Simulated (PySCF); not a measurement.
**C$_{6}$H$_{11}$NOSi: density, localisation and related maps**

```xyz
20

C     2.8544   -0.1649    0.2343
C     1.4946    0.4771    0.1939
O     1.2966    1.5304   -0.4009
N     0.4947   -0.1544    0.8435
C    -0.8235    0.4323    0.9047
C    -1.9523   -0.5558    0.8010
C    -3.0646   -0.1627    0.1607
C    -3.0924    1.2184   -0.4279
Si   -1.2199    1.6225   -0.5598
H     2.8655   -1.1411    0.7380
H     3.5500    0.5154    0.7468
H     3.2162   -0.2803   -0.7968
H     0.6940   -0.9987    1.3648
H    -0.9229    1.0132    1.8468
H    -1.8747   -1.5417    1.2751
H    -3.9323   -0.8278    0.0836
H    -3.6427    1.2576   -1.3816
H    -3.6023    1.9250    0.2538
H    -0.7869    1.1062   -1.8894
H    -0.9649    3.0742   -0.3514
```

Geometry: PBE0-D3(BJ)/def2-SVP.

The calculation used PySCF 2.14.0, PBE0/pcSseg-1, SCF density, gas phase, non-relativistic.

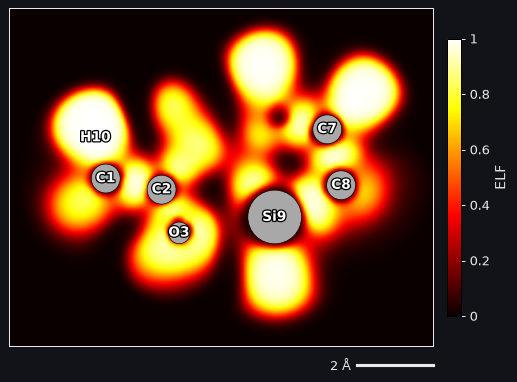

Figure 1. Electron localisation function on the plane of atoms C7, C8 and Si9. Grey discs cover the atomic cores.

Read the bonding off the picture.

Atoms in the plane: C, O, Si and H. C–O (1.23 Å): the ELF peaks at about 0.85 between the atoms; a multiple bond. C–Si (1.92 Å): the ELF peaks at about 0.95 between the atoms (localised, covalent bonding). C–C (1.50 Å): the ELF peaks at about 0.95 between the atoms: a shared electron pair. The ELF also peaks beside O3 and N4, away from the bonds: lone-pair regions.

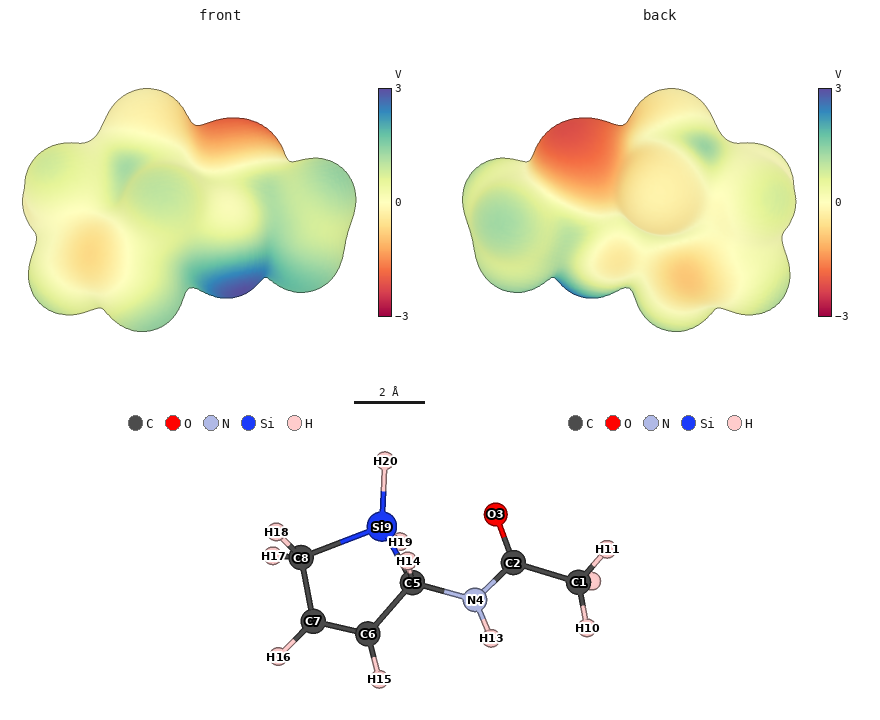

Figure 2. The electrostatic potential painted on the density surface at 0.004 e/bohr³, seen from the front and from behind; red is negative and blue positive. The bare structure is drawn below in the same view.

Describe the electrostatic potential map.

The most negative region (about −2.1 V, or −48 kcal/mol for a unit charge) lies over O3, the most positive (about +2.8 V, or +65 kcal/mol for a unit charge) over H13. O3 is a likely acceptor of a hydrogen bond.

What dipole moment does the calculation give?

Its dipole moment is 3.58 D.

Timing: the PBE0/pcSseg-1 NMR shielding run behind this (20 atoms in its input) took 43 s of wall time on one thread of Intel Xeon 6975P-C, with a peak memory of 1 GiB. The host was shared, so the time is rough.
